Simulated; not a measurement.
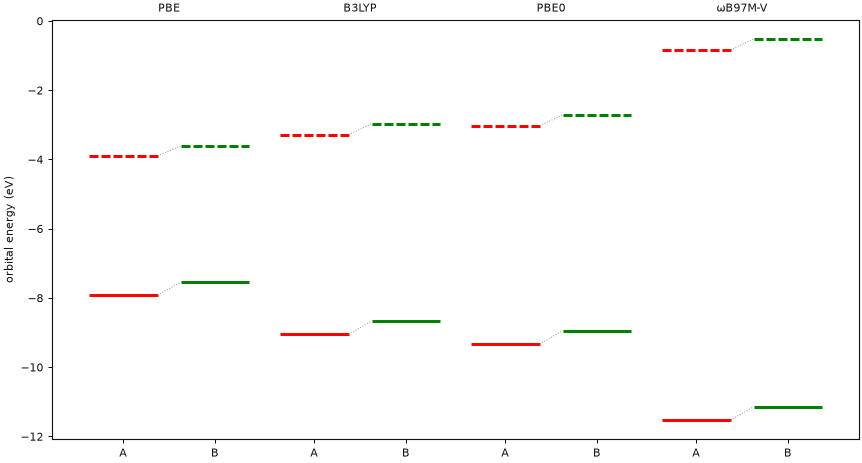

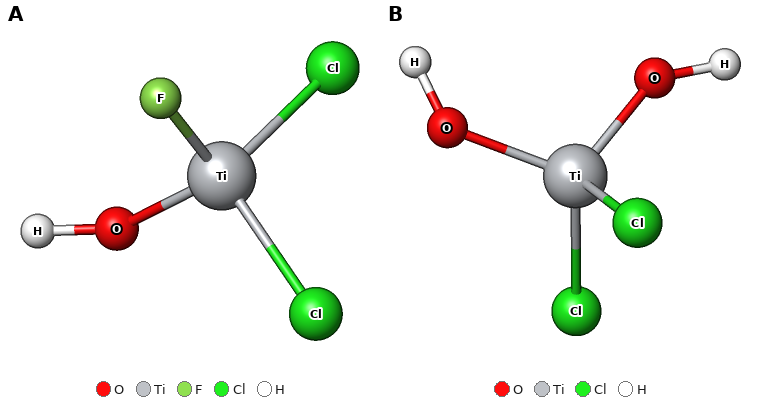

One change: A, TiHOCl₂F (SMILES [OH][Ti]([F])([Cl])[Cl]), becomes B, TiH₂O₂Cl₂ (SMILES [OH][Ti]([OH])([Cl])[Cl]). F on Ti is replaced by OH. HOMO (solid) and LUMO (dashed) computed in def2-TZVPP at PBE0-D4/def2-TZVP geometries, both minima by their frequencies, gas phase.

What does the change do to HOMO and LUMO?

PBE: the HOMO rises by 0.37 eV, the LUMO rises by 0.28 eV, and the separation goes from 4.03 to 3.93 eV. B3LYP: the HOMO rises by 0.39 eV, the LUMO rises by 0.32 eV, and the separation goes from 5.77 to 5.70 eV. PBE0: the HOMO rises by 0.39 eV, the LUMO rises by 0.32 eV, and the separation goes from 6.30 to 6.24 eV. ωB97M-V: the HOMO rises by 0.39 eV, the LUMO rises by 0.31 eV, and the separation goes from 10.70 to 10.62 eV.

Do the functionals agree on the effect?

They agree on the direction for both levels; the HOMO shift lies between 0.37 and 0.39 eV and the LUMO shift between 0.28 and 0.32 eV, while the separations themselves differ by up to 6.7 eV between functionals.
